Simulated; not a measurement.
# States layer by layer in La/Ni(111)

The density of states of La/Ni(111), projected onto the atoms of each layer (PBE, 6 × 6 k-points in the plane). Symbols along the top name the layers, the dashed line is the Fermi level. The brightest or darkest 1 % of values share one colour.

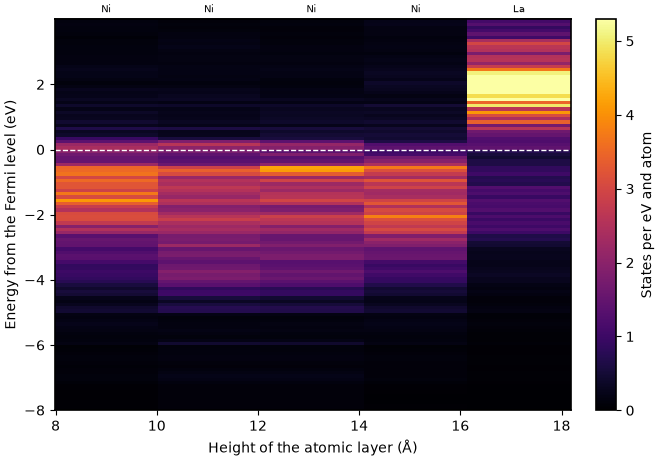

Within 1 eV of the Fermi level the Ni layer at 9.0 Å has the most states, 1.77 per eV and atom, and the La layer at 17.2 Å (one atom a cell, where full layers have four) the fewest, 1.29. There is one La atom to 21.5 Å² of surface. La sits on the upper face alone, in fcc hollows; whether it would rather sit elsewhere isn't told here. The lower face is bare.

Values given without a source come from calculations.

Measured cost: 17 min on 4 threads of Arm Neoverse V1, shared host (relaxation of atoms and DOS, PBE, spin-polarised, LaNi16, 17 atoms, k-mesh 6×6×1, cutoff 420 eV).
